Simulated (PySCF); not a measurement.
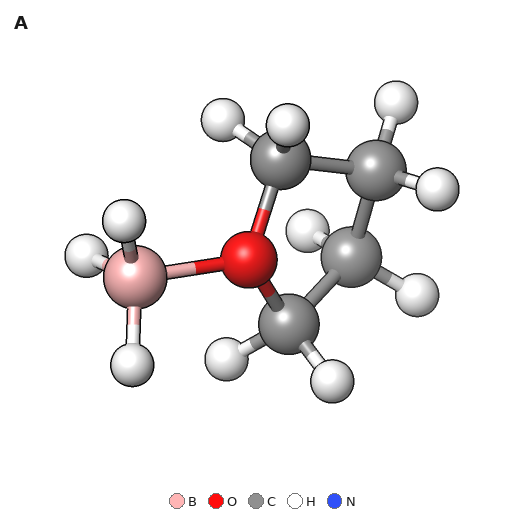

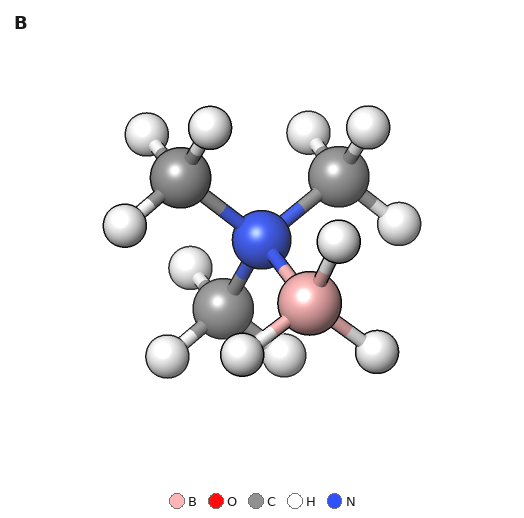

Two related species, optimised with PBE0-D3(BJ)/def2-SVP; properties computed with PySCF 2.14.0. Both: charge 0, singlet.

**What are A and B?**

A is B(THF)H3, B is B(NMe3)H3.

Compare them. With PBE0/pcSseg-1: dipole moment (D), HOMO–LUMO gap (eV), HOMO energy (Kohn–Sham orbital) (eV), shielding of B (ppm), Hirshfeld charge of B (e), IAO charge of B (e). With ωB97X-D/def2-SVPD: lowest vertical singlet excitation (eV), mean static polarisability (bohr³). With PBE0-D3(BJ)/def2-SVP: mean B–H length (Å).

```json
{"quantity": "dipole moment (D)", "A": "5.85", "B": "5.21"}
{"quantity": "HOMO–LUMO gap (eV)", "A": "8.26", "B": "8.49"}
{"quantity": "HOMO energy (Kohn–Sham orbital) (eV)", "A": "−7.47", "B": "−7.62"}
{"quantity": "shielding of B (ppm)", "A": "104.1", "B": "112.0"}
{"quantity": "Hirshfeld charge of B (e)", "A": "−0.07", "B": "−0.09"}
{"quantity": "IAO charge of B (e)", "A": "−0.30", "B": "−0.39"}
{"quantity": "lowest vertical singlet excitation (eV)", "A": "7.53", "B": "7.69"}
{"quantity": "mean static polarisability (bohr³)", "A": "68.9", "B": "65.3"}
{"quantity": "mean B–H length (Å)", "A": "1.224", "B": "1.226"}
```

Each is one conformer, and no frequency run is at hand to confirm it as a minimum.

Wall time of the runs with 17 atoms in the input: PBE0/pcSseg-1 NMR shielding (2 runs), 42 to 52 s each; TDDFT wB97X-D/def2-SVPD (2 runs), 69 to 83 s each; PBE0-D3(BJ)/def2-SVP geometry optimisation (2 runs), 80 s to 5.5 min each. They ran on one thread of AMD EPYC. This isn't a like-for-like benchmark. The hosts were shared with other jobs.
